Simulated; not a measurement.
## Molecular dynamics, with input and output: GeHF3 (part 1 of 6)

The run: molecular dynamics of GeHF3. Method and program: RKS PBE0-D4/def2-SVP.

It belongs to a series of runs on one base structure; here: dynamics from the start. Figures and captions count atoms from 1; the log counts them from 0 in places.

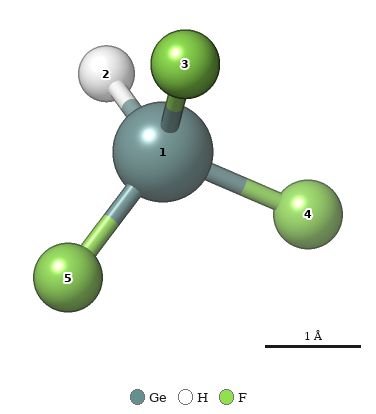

**Figure 1.** The input geometry (ball-and-stick view, seen at a tilt; atoms are numbered from 1 in the order of the input). Sticks mark near contacts.

### Input file
```yaml
crystal:
  periodic: [false, false, false]
  atoms:
    - { symbol: Ge, position_ang: [0.000303, 0.0, 0.060621] }
    - { symbol: H, position_ang: [0.000113, 0.0, 1.576953] }
    - { symbol: F, position_ang: [1.585863, 0.0, -0.588389] }
    - { symbol: F, position_ang: [-0.792339, 1.373083, -0.588692] }
    - { symbol: F, position_ang: [-0.792339, -1.373083, -0.588692] }
basis:
  gaussian: { orbitals: def2-SVP }
hamiltonian:
  xc: pbe0
  dispersion: d4
md:
  timestep: 0.5
  n_steps: 500
  ensemble: nve
  temperature: 1000.0
  initial_velocities: maxwell_boltzmann
  seed: 415361
```

Command:
```bash
dft run input.yaml --threads 2 --pin off --max-ram 3072MiB --backend cpu --events-out ev --progress --plain --runs-dir out
```

### The program's output
```
Engine: dft, aarch64-unknown-linux-gnu
Functional definition: PBE0
  parameter a = 0.25
  parameter kappa = 0.804
  parameter beta = 0.06672455060314922
  exchange = (1 - a)*pbe_x(kappa = kappa, mu = beta*pi^2/3) + a*exact_x
  correlation = pbe_c(beta = beta)
807 factors; integrals over basis functions are off by at most 3.6e-4 eV
mean field evaluation 1: about -64655.4440 eV, gradient 5.1e1 eV
mean field evaluation 2: about -64649.1264 eV, gradient 8.4e1 eV
mean field evaluation 4: about -64659.4552 eV, gradient 3.1e-1 eV
mean field evaluation 8: about -64659.4704 eV, gradient 4.7e-3 eV
mean field -64659.47043753 eV, -2376.1917108159 hartree, gradient 2.4e-6 eV, S^2 0.000000; 0 other end points of the search recorded, 0 dependent functions left out
the calculation of the forces begins
reference -64659.47045738 eV, -2376.1917115454 hartree; 30, 30 occupied and 49, 49 virtual orbitals, 807 factors
md step     0: t =     0.00 fs  T =  1000.0 K  F+E_penalty+E_count = -64659.53018751 eV  E_kin = 0.387780 eV  conserved = -64659.14240751 eV  (25 SCF iters)
these checks for a lower state are left out or cut short: starts, cluster_reference, orbital_swaps, neighbouring_geometries, increment
807 factors; integrals over basis functions are off by at most 3.4e-4 eV
mean field evaluation 16: about -64659.4472 eV, gradient 1.1e0 eV
mean field -64659.46402122 eV, -2376.1914750209 hartree, gradient 1.5e-5 eV, S^2 0.000000; 0 other end points of the search recorded, 0 dependent functions left out
the calculation of the forces begins
reference -64659.46404099 eV, -2376.1914757475 hartree; 30, 30 occupied and 49, 49 virtual orbitals, 807 factors
md step     1: t =     0.50 fs  T =   983.6 K  F+E_penalty+E_count = -64659.52378763 eV  E_kin = 0.381421 eV  conserved = -64659.14236655 eV  (29 SCF iters, 3 dispersion substeps)
[... from here on the SCF iterations and repeated set-up lines of each step are left out, up to the last step ...]
md step     2: t =     1.00 fs  T =   938.3 K  F+E_penalty+E_count = -64659.50604930 eV  E_kin = 0.363870 eV  conserved = -64659.14217935 eV  (29 SCF iters, 3 dispersion substeps)
md step     3: t =     1.50 fs  T =   871.9 K  F+E_penalty+E_count = -64659.47998252 eV  E_kin = 0.338116 eV  conserved = -64659.14186648 eV  (29 SCF iters, 3 dispersion substeps)
md step     4: t =     2.00 fs  T =   796.8 K  F+E_penalty+E_count = -64659.45047029 eV  E_kin = 0.308971 eV  conserved = -64659.14149914 eV  (29 SCF iters, 3 dispersion substeps)
md step     5: t =     2.50 fs  T =   727.2 K  F+E_penalty+E_count = -64659.42316552 eV  E_kin = 0.281981 eV  conserved = -64659.14118438 eV  (29 SCF iters, 3 dispersion substeps)
md step     6: t =     3.00 fs  T =   675.3 K  F+E_penalty+E_count = -64659.40287508 eV  E_kin = 0.261850 eV  conserved = -64659.14102513 eV  (28 SCF iters, 3 dispersion substeps)
md step     7: t =     3.50 fs  T =   647.2 K  F+E_penalty+E_count = -64659.39203046 eV  E_kin = 0.250959 eV  conserved = -64659.14107122 eV  (29 SCF iters, 3 dispersion substeps)
md step     8: t =     4.00 fs  T =   641.2 K  F+E_penalty+E_count = -64659.38994587 eV  E_kin = 0.248651 eV  conserved = -64659.14129440 eV  (29 SCF iters, 3 dispersion substeps)
md step     9: t =     4.50 fs  T =   648.9 K  F+E_penalty+E_count = -64659.39322291 eV  E_kin = 0.251619 eV  conserved = -64659.14160437 eV  (29 SCF iters, 3 dispersion substeps)
md step    10: t =     5.00 fs  T =   658.1 K  F+E_penalty+E_count = -64659.39707685 eV  E_kin = 0.255182 eV  conserved = -64659.14189514 eV  (29 SCF iters, 3 dispersion substeps)
md step    11: t =     5.50 fs  T =   657.2 K  F+E_penalty+E_count = -64659.39693336 eV  E_kin = 0.254847 eV  conserved = -64659.14208647 eV  (29 SCF iters, 3 dispersion substeps)
md step    12: t =     6.00 fs  T =   638.3 K  F+E_penalty+E_count = -64659.38965855 eV  E_kin = 0.247512 eV  conserved = -64659.14214700 eV  (29 SCF iters, 3 dispersion substeps)
md step    13: t =     6.50 fs  T =   598.3 K  F+E_penalty+E_count = -64659.37409237 eV  E_kin = 0.232005 eV  conserved = -64659.14208691 eV  (29 SCF iters, 3 dispersion substeps)
md step    14: t =     7.00 fs  T =   539.0 K  F+E_penalty+E_count = -64659.35094261 eV  E_kin = 0.209001 eV  conserved = -64659.14194149 eV  (29 SCF iters, 3 dispersion substeps)
md step    15: t =     7.50 fs  T =   465.6 K  F+E_penalty+E_count = -64659.32228555 eV  E_kin = 0.180534 eV  conserved = -64659.14175193 eV  (30 SCF iters, 3 dispersion substeps)
md step    16: t =     8.00 fs  T =   385.3 K  F+E_penalty+E_count = -64659.29094905 eV  E_kin = 0.149395 eV  conserved = -64659.14155370 eV  (29 SCF iters, 3 dispersion substeps)
md step    17: t =     8.50 fs  T =   305.8 K  F+E_penalty+E_count = -64659.25996126 eV  E_kin = 0.118587 eV  conserved = -64659.14137415 eV  (25 SCF iters, 3 dispersion substeps)
md step    18: t =     9.00 fs  T =   234.4 K  F+E_penalty+E_count = -64659.23213243 eV  E_kin = 0.090907 eV  conserved = -64659.14122563 eV  (31 SCF iters, 3 dispersion substeps)
md step    19: t =     9.50 fs  T =   177.1 K  F+E_penalty+E_count = -64659.20979907 eV  E_kin = 0.068681 eV  conserved = -64659.14111810 eV  (23 SCF iters, 3 dispersion substeps)
md step    20: t =    10.00 fs  T =   138.3 K  F+E_penalty+E_count = -64659.19466730 eV  E_kin = 0.053612 eV  conserved = -64659.14105553 eV  (24 SCF iters, 3 dispersion substeps)
md step    21: t =    10.50 fs  T =   120.4 K  F+E_penalty+E_count = -64659.18774032 eV  E_kin = 0.046702 eV  conserved = -64659.14103852 eV  (23 SCF iters, 3 dispersion substeps)
md step    22: t =    11.00 fs  T =   124.4 K  F+E_penalty+E_count = -64659.18929046 eV  E_kin = 0.048223 eV  conserved = -64659.14106767 eV  (23 SCF iters, 3 dispersion substeps)
md step    23: t =    11.50 fs  T =   148.8 K  F+E_penalty+E_count = -64659.19885128 eV  E_kin = 0.057709 eV  conserved = -64659.14114225 eV  (22 SCF iters, 3 dispersion substeps)
md step    24: t =    12.00 fs  T =   190.8 K  F+E_penalty+E_count = -64659.21523120 eV  E_kin = 0.073970 eV  conserved = -64659.14126120 eV  (24 SCF iters, 3 dispersion substeps)
md step    25: t =    12.50 fs  T =   245.3 K  F+E_penalty+E_count = -64659.23655009 eV  E_kin = 0.095132 eV  conserved = -64659.14141811 eV  (30 SCF iters, 3 dispersion substeps)
md step    26: t =    13.00 fs  T =   306.2 K  F+E_penalty+E_count = -64659.26033972 eV  E_kin = 0.118734 eV  conserved = -64659.14160563 eV  (30 SCF iters, 3 dispersion substeps)
md step    27: t =    13.50 fs  T =   366.0 K  F+E_penalty+E_count = -64659.28371804 eV  E_kin = 0.141915 eV  conserved = -64659.14180350 eV  (29 SCF iters, 3 dispersion substeps)
md step    28: t =    14.00 fs  T =   417.1 K  F+E_penalty+E_count = -64659.30370802 eV  E_kin = 0.161726 eV  conserved = -64659.14198234 eV  (30 SCF iters, 3 dispersion substeps)
md step    29: t =    14.50 fs  T =   452.8 K  F+E_penalty+E_count = -64659.31770595 eV  E_kin = 0.175603 eV  conserved = -64659.14210313 eV  (29 SCF iters, 3 dispersion substeps)
md step    30: t =    15.00 fs  T =   469.2 K  F+E_penalty+E_count = -64659.32408492 eV  E_kin = 0.181962 eV  conserved = -64659.14212335 eV  (29 SCF iters, 3 dispersion substeps)
md step    31: t =    15.50 fs  T =   466.3 K  F+E_penalty+E_count = -64659.32282409 eV  E_kin = 0.180813 eV  conserved = -64659.14201131 eV  (29 SCF iters, 3 dispersion substeps)
md step    32: t =    16.00 fs  T =   449.2 K  F+E_penalty+E_count = -64659.31594189 eV  E_kin = 0.174174 eV  conserved = -64659.14176741 eV  (29 SCF iters, 3 dispersion substeps)
md step    33: t =    16.50 fs  T =   428.1 K  F+E_penalty+E_count = -64659.30743100 eV  E_kin = 0.165991 eV  conserved = -64659.14143993 eV  (29 SCF iters, 3 dispersion substeps)
md step    34: t =    17.00 fs  T =   416.1 K  F+E_penalty+E_count = -64659.30246747 eV  E_kin = 0.161343 eV  conserved = -64659.14112450 eV  (29 SCF iters, 3 dispersion substeps)
md step    35: t =    17.50 fs  T =   425.5 K  F+E_penalty+E_count = -64659.30593775 eV  E_kin = 0.165003 eV  conserved = -64659.14093496 eV  (29 SCF iters, 3 dispersion substeps)
md step    36: t =    18.00 fs  T =   463.6 K  F+E_penalty+E_count = -64659.32073768 eV  E_kin = 0.179786 eV  conserved = -64659.14095215 eV  (25 SCF iters, 3 dispersion substeps)
md step    37: t =    18.50 fs  T =   529.7 K  F+E_penalty+E_count = -64659.34658371 eV  E_kin = 0.205402 eV  conserved = -64659.14118192 eV  (29 SCF iters, 3 dispersion substeps)
md step    38: t =    19.00 fs  T =   614.8 K  F+E_penalty+E_count = -64659.37993979 eV  E_kin = 0.238389 eV  conserved = -64659.14155064 eV  (29 SCF iters, 3 dispersion substeps)
md step    39: t =    19.50 fs  T =   704.5 K  F+E_penalty+E_count = -64659.41511976 eV  E_kin = 0.273178 eV  conserved = -64659.14194170 eV  (29 SCF iters, 3 dispersion substeps)
md step    40: t =    20.00 fs  T =   783.4 K  F+E_penalty+E_count = -64659.44603279 eV  E_kin = 0.303784 eV  conserved = -64659.14224889 eV  (29 SCF iters, 3 dispersion substeps)
md step    41: t =    20.50 fs  T =   839.1 K  F+E_penalty+E_count = -64659.46780428 eV  E_kin = 0.325392 eV  conserved = -64659.14241179 eV  (29 SCF iters, 3 dispersion substeps)
md step    42: t =    21.00 fs  T =   864.7 K  F+E_penalty+E_count = -64659.47773100 eV  E_kin = 0.335308 eV  conserved = -64659.14242313 eV  (28 SCF iters, 3 dispersion substeps)
md step    43: t =    21.50 fs  T =   859.1 K  F+E_penalty+E_count = -64659.47544562 eV  E_kin = 0.333133 eV  conserved = -64659.14231265 eV  (28 SCF iters, 3 dispersion substeps)
md step    44: t =    22.00 fs  T =   826.2 K  F+E_penalty+E_count = -64659.46250159 eV  E_kin = 0.320375 eV  conserved = -64659.14212638 eV  (28 SCF iters, 3 dispersion substeps)
md step    45: t =    22.50 fs  T =   773.1 K  F+E_penalty+E_count = -64659.44169317 eV  E_kin = 0.299785 eV  conserved = -64659.14190836 eV  (29 SCF iters, 3 dispersion substeps)
md step    46: t =    23.00 fs  T =   708.3 K  F+E_penalty+E_count = -64659.41637519 eV  E_kin = 0.274680 eV  conserved = -64659.14169498 eV  (29 SCF iters, 3 dispersion substeps)
md step    47: t =    23.50 fs  T =   640.6 K  F+E_penalty+E_count = -64659.38990777 eV  E_kin = 0.248402 eV  conserved = -64659.14150584 eV  (29 SCF iters, 3 dispersion substeps)
md step    48: t =    24.00 fs  T =   577.5 K  F+E_penalty+E_count = -64659.36528930 eV  E_kin = 0.223933 eV  conserved = -64659.14135590 eV  (28 SCF iters, 3 dispersion substeps)
md step    49: t =    24.50 fs  T =   525.2 K  F+E_penalty+E_count = -64659.34492256 eV  E_kin = 0.203672 eV  conserved = -64659.14125074 eV  (28 SCF iters, 3 dispersion substeps)
md step    50: t =    25.00 fs  T =   488.2 K  F+E_penalty+E_count = -64659.33050106 eV  E_kin = 0.189308 eV  conserved = -64659.14119317 eV  (28 SCF iters, 3 dispersion substeps)
md step    51: t =    25.50 fs  T =   468.7 K  F+E_penalty+E_count = -64659.32295493 eV  E_kin = 0.181771 eV  conserved = -64659.14118383 eV  (29 SCF iters, 3 dispersion substeps)
md step    52: t =    26.00 fs  T =   467.3 K  F+E_penalty+E_count = -64659.32243258 eV  E_kin = 0.181210 eV  conserved = -64659.14122297 eV  (29 SCF iters, 3 dispersion substeps)
md step    53: t =    26.50 fs  T =   482.2 K  F+E_penalty+E_count = -64659.32829751 eV  E_kin = 0.186987 eV  conserved = -64659.14131036 eV  (29 SCF iters, 3 dispersion substeps)
md step    54: t =    27.00 fs  T =   509.8 K  F+E_penalty+E_count = -64659.33913881 eV  E_kin = 0.197695 eV  conserved = -64659.14144431 eV  (26 SCF iters, 3 dispersion substeps)
md step    55: t =    27.50 fs  T =   544.6 K  F+E_penalty+E_count = -64659.35281002 eV  E_kin = 0.211189 eV  conserved = -64659.14162096 eV  (29 SCF iters, 3 dispersion substeps)
md step    56: t =    28.00 fs  T =   579.4 K  F+E_penalty+E_count = -64659.36651843 eV  E_kin = 0.224690 eV  conserved = -64659.14182800 eV  (28 SCF iters, 3 dispersion substeps)
md step    57: t =    28.50 fs  T =   605.9 K  F+E_penalty+E_count = -64659.37702333 eV  E_kin = 0.234975 eV  conserved = -64659.14204850 eV  (29 SCF iters, 3 dispersion substeps)
md step    58: t =    29.00 fs  T =   615.6 K  F+E_penalty+E_count = -64659.38096440 eV  E_kin = 0.238715 eV  conserved = -64659.14224927 eV  (29 SCF iters, 3 dispersion substeps)
md step    59: t =    29.50 fs  T =   600.9 K  F+E_penalty+E_count = -64659.37538519 eV  E_kin = 0.232999 eV  conserved = -64659.14238585 eV  (28 SCF iters, 3 dispersion substeps)
md step    60: t =    30.00 fs  T =   557.1 K  F+E_penalty+E_count = -64659.35842350 eV  E_kin = 0.216016 eV  conserved = -64659.14240750 eV  (29 SCF iters, 3 dispersion substeps)
md step    61: t =    30.50 fs  T =   484.3 K  F+E_penalty+E_count = -64659.33007045 eV  E_kin = 0.187797 eV  conserved = -64659.14227317 eV  (29 SCF iters, 3 dispersion substeps)
md step    62: t =    31.00 fs  T =   388.8 K  F+E_penalty+E_count = -64659.29275606 eV  E_kin = 0.150781 eV  conserved = -64659.14197492 eV  (29 SCF iters, 3 dispersion substeps)
md step    63: t =    31.50 fs  T =   283.3 K  F+E_penalty+E_count = -64659.25141135 eV  E_kin = 0.109853 eV  conserved = -64659.14155834 eV  (29 SCF iters, 3 dispersion substeps)
md step    64: t =    32.00 fs  T =   184.6 K  F+E_penalty+E_count = -64659.21270356 eV  E_kin = 0.071577 eV  conserved = -64659.14112701 eV  (29 SCF iters, 3 dispersion substeps)
md step    65: t =    32.50 fs  T =   109.9 K  F+E_penalty+E_count = -64659.18341834 eV  E_kin = 0.042604 eV  conserved = -64659.14081419 eV  (30 SCF iters, 3 dispersion substeps)
md step    66: t =    33.00 fs  T =    71.5 K  F+E_penalty+E_count = -64659.16843719 eV  E_kin = 0.027712 eV  conserved = -64659.14072548 eV  (23 SCF iters, 3 dispersion substeps)
md step    67: t =    33.50 fs  T =    72.9 K  F+E_penalty+E_count = -64659.16914804 eV  E_kin = 0.028262 eV  conserved = -64659.14088631 eV  (23 SCF iters, 3 dispersion substeps)
md step    68: t =    34.00 fs  T =   107.9 K  F+E_penalty+E_count = -64659.18305672 eV  E_kin = 0.041828 eV  conserved = -64659.14122918 eV  (30 SCF iters, 3 dispersion substeps)
md step    69: t =    34.50 fs  T =   162.9 K  F+E_penalty+E_count = -64659.20478678 eV  E_kin = 0.063157 eV  conserved = -64659.14162984 eV  (29 SCF iters, 3 dispersion substeps)
md step    70: t =    35.00 fs  T =   221.7 K  F+E_penalty+E_count = -64659.22794433 eV  E_kin = 0.085976 eV  conserved = -64659.14196792 eV  (28 SCF iters, 3 dispersion substeps)
md step    71: t =    35.50 fs  T =   270.3 K  F+E_penalty+E_count = -64659.24697875 eV  E_kin = 0.104811 eV  conserved = -64659.14216823 eV  (29 SCF iters, 3 dispersion substeps)
md step    72: t =    36.00 fs  T =   299.6 K  F+E_penalty+E_count = -64659.25838232 eV  E_kin = 0.116168 eV  conserved = -64659.14221451 eV  (29 SCF iters, 3 dispersion substeps)
md step    73: t =    36.50 fs  T =   306.6 K  F+E_penalty+E_count = -64659.26102213 eV  E_kin = 0.118889 eV  conserved = -64659.14213264 eV  (25 SCF iters, 3 dispersion substeps)
md step    74: t =    37.00 fs  T =   293.6 K  F+E_penalty+E_count = -64659.25580583 eV  E_kin = 0.113838 eV  conserved = -64659.14196821 eV  (29 SCF iters, 3 dispersion substeps)
md step    75: t =    37.50 fs  T =   266.3 K  F+E_penalty+E_count = -64659.24501740 eV  E_kin = 0.103251 eV  conserved = -64659.14176684 eV  (29 SCF iters, 3 dispersion substeps)
md step    76: t =    38.00 fs  T =   232.2 K  F+E_penalty+E_count = -64659.23161707 eV  E_kin = 0.090052 eV  conserved = -64659.14156512 eV  (29 SCF iters, 3 dispersion substeps)
md step    77: t =    38.50 fs  T =   199.3 K  F+E_penalty+E_count = -64659.21866584 eV  E_kin = 0.077277 eV  conserved = -64659.14138851 eV  (29 SCF iters, 3 dispersion substeps)
md step    78: t =    39.00 fs  T =   174.5 K  F+E_penalty+E_count = -64659.20891966 eV  E_kin = 0.067672 eV  conserved = -64659.14124776 eV  (29 SCF iters, 3 dispersion substeps)
md step    79: t =    39.50 fs  T =   163.6 K  F+E_penalty+E_count = -64659.20459465 eV  E_kin = 0.063443 eV  conserved = -64659.14115131 eV  (30 SCF iters, 3 dispersion substeps)
md step    80: t =    40.00 fs  T =   170.5 K  F+E_penalty+E_count = -64659.20722988 eV  E_kin = 0.066129 eV  conserved = -64659.14110099 eV  (24 SCF iters, 3 dispersion substeps)
md step    81: t =    40.50 fs  T =   197.4 K  F+E_penalty+E_count = -64659.21763228 eV  E_kin = 0.076534 eV  conserved = -64659.14109791 eV  (23 SCF iters, 3 dispersion substeps)
md step    82: t =    41.00 fs  T =   244.2 K  F+E_penalty+E_count = -64659.23585330 eV  E_kin = 0.094711 eV  conserved = -64659.14114188 eV  (24 SCF iters, 3 dispersion substeps)
md step    83: t =    41.50 fs  T =   309.3 K  F+E_penalty+E_count = -64659.26118772 eV  E_kin = 0.119956 eV  conserved = -64659.14123188 eV  (29 SCF iters, 3 dispersion substeps)
md step    84: t =    42.00 fs  T =   388.9 K  F+E_penalty+E_count = -64659.29219027 eV  E_kin = 0.150824 eV  conserved = -64659.14136591 eV  (30 SCF iters, 3 dispersion substeps)
md step    85: t =    42.50 fs  T =   477.5 K  F+E_penalty+E_count = -64659.32672064 eV  E_kin = 0.185183 eV  conserved = -64659.14153794 eV  (29 SCF iters, 3 dispersion substeps)
md step    86: t =    43.00 fs  T =   568.1 K  F+E_penalty+E_count = -64659.36205022 eV  E_kin = 0.220312 eV  conserved = -64659.14173810 eV  (29 SCF iters, 3 dispersion substeps)
md step    87: t =    43.50 fs  T =   652.7 K  F+E_penalty+E_count = -64659.39505583 eV  E_kin = 0.253111 eV  conserved = -64659.14194497 eV  (29 SCF iters, 3 dispersion substeps)
md step    88: t =    44.00 fs  T =   723.2 K  F+E_penalty+E_count = -64659.42255491 eV  E_kin = 0.280427 eV  conserved = -64659.14212788 eV  (29 SCF iters, 3 dispersion substeps)
md step    89: t =    44.50 fs  T =   772.5 K  F+E_penalty+E_count = -64659.44178935 eV  E_kin = 0.299542 eV  conserved = -64659.14224752 eV  (29 SCF iters, 3 dispersion substeps)
md step    90: t =    45.00 fs  T =   796.2 K  F+E_penalty+E_count = -64659.45103080 eV  E_kin = 0.308768 eV  conserved = -64659.14226266 eV  (28 SCF iters, 3 dispersion substeps)
md step    91: t =    45.50 fs  T =   794.4 K  F+E_penalty+E_count = -64659.45018883 eV  E_kin = 0.308044 eV  conserved = -64659.14214525 eV  (24 SCF iters, 3 dispersion substeps)
md step    92: t =    46.00 fs  T =   771.8 K  F+E_penalty+E_count = -64659.44119774 eV  E_kin = 0.299297 eV  conserved = -64659.14190097 eV  (28 SCF iters, 3 dispersion substeps)
md step    93: t =    46.50 fs  T =   738.3 K  F+E_penalty+E_count = -64659.42789538 eV  E_kin = 0.286316 eV  conserved = -64659.14157984 eV  (29 SCF iters, 3 dispersion substeps)
md step    94: t =    47.00 fs  T =   706.4 K  F+E_penalty+E_count = -64659.41521821 eV  E_kin = 0.273942 eV  conserved = -64659.14127632 eV  (29 SCF iters, 3 dispersion substeps)
md step    95: t =    47.50 fs  T =   687.7 K  F+E_penalty+E_count = -64659.40778621 eV  E_kin = 0.266693 eV  conserved = -64659.14109321 eV  (29 SCF iters, 3 dispersion substeps)
md step    96: t =    48.00 fs  T =   689.2 K  F+E_penalty+E_count = -64659.40836291 eV  E_kin = 0.267263 eV  conserved = -64659.14109995 eV  (29 SCF iters, 3 dispersion substeps)
md step    97: t =    48.50 fs  T =   710.6 K  F+E_penalty+E_count = -64659.41684917 eV  E_kin = 0.275556 eV  conserved = -64659.14129348 eV  (29 SCF iters, 3 dispersion substeps)
md step    98: t =    49.00 fs  T =   744.6 K  F+E_penalty+E_count = -64659.43032336 eV  E_kin = 0.288722 eV  conserved = -64659.14160095 eV  (28 SCF iters, 3 dispersion substeps)
md step    99: t =    49.50 fs  T =   779.3 K  F+E_penalty+E_count = -64659.44410457 eV  E_kin = 0.302185 eV  conserved = -64659.14191920 eV  (29 SCF iters, 3 dispersion substeps)
md step   100: t =    50.00 fs  T =   802.4 K  F+E_penalty+E_count = -64659.45330501 eV  E_kin = 0.311150 eV  conserved = -64659.14215535 eV  (29 SCF iters, 3 dispersion substeps)
md step   101: t =    50.50 fs  T =   804.5 K  F+E_penalty+E_count = -64659.45421721 eV  E_kin = 0.311955 eV  conserved = -64659.14226216 eV  (29 SCF iters, 3 dispersion substeps)
md step   102: t =    51.00 fs  T =   780.9 K  F+E_penalty+E_count = -64659.44507107 eV  E_kin = 0.302834 eV  conserved = -64659.14223724 eV  (29 SCF iters, 3 dispersion substeps)
md step   103: t =    51.50 fs  T =   732.4 K  F+E_penalty+E_count = -64659.42610954 eV  E_kin = 0.283999 eV  conserved = -64659.14211048 eV  (29 SCF iters, 3 dispersion substeps)
md step   104: t =    52.00 fs  T =   663.4 K  F+E_penalty+E_count = -64659.39917528 eV  E_kin = 0.257252 eV  conserved = -64659.14192340 eV  (29 SCF iters, 3 dispersion substeps)
md step   105: t =    52.50 fs  T =   581.2 K  F+E_penalty+E_count = -64659.36709482 eV  E_kin = 0.225380 eV  conserved = -64659.14171509 eV  (30 SCF iters, 3 dispersion substeps)
md step   106: t =    53.00 fs  T =   494.0 K  F+E_penalty+E_count = -64659.33307797 eV  E_kin = 0.191561 eV  conserved = -64659.14151743 eV  (30 SCF iters, 3 dispersion substeps)
md step   107: t =    53.50 fs  T =   409.7 K  F+E_penalty+E_count = -64659.30023586 eV  E_kin = 0.158889 eV  conserved = -64659.14134656 eV  (31 SCF iters, 3 dispersion substeps)
```

Run time: the PBE0-D4/def2-SVP dynamics run behind this (5 atoms in its input) took 10 min of wall time on 2 threads of Arm Neoverse V2, with a peak memory of 0.16 GiB. The host was shared, so the time is rough. The program was a development build.
